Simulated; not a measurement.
```sh
dft run in.yaml --threads 2 --pin off --events-out ev --progress --plain --max-ram 4352MiB
```

```yaml
crystal:
  periodic: [false, false, false]
  atoms:
    - {symbol: B, position_ang: [-0.250949, 0.462959, 0.294854]}
    - {symbol: Si, position_ang: [-1.158078, -1.853085, 0.881934]}
    - {symbol: C, position_ang: [-0.003927, -0.871763, 0.139537]}
    - {symbol: Cl, position_ang: [2.518979, -2.073042, -1.550123]}
    - {symbol: H, position_ang: [-0.450551, 1.614350, 0.420309]}
    - {symbol: H, position_ang: [1.516910, -1.570512, -0.878805]}
basis:
  gaussian: {orbitals: def2-TZVPP}
hamiltonian: {xc: pbe, dispersion: d4}
```

Describe the molecule in this file.

It has 6 atoms: 1 carbon, 2 hydrogen, 1 boron, 1 chlorine and 1 silicon (CH2BClSi). Judged by distances it falls into 2 fragments: CHBSi, HCl. The point group is Cs. All atoms lie on one plane. Coordination: 1 B linear; 1 C bent.

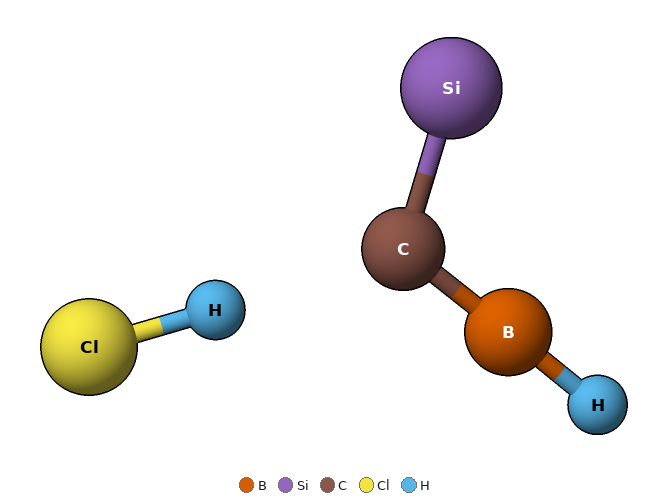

Timing: the PBE-D4/def2-TZVPP run behind this (6 atoms in its input) took 2.6 s (wall time) on 2 threads of Intel Xeon Platinum 8175M. The host was shared, so the time is rough. The program was a development build.
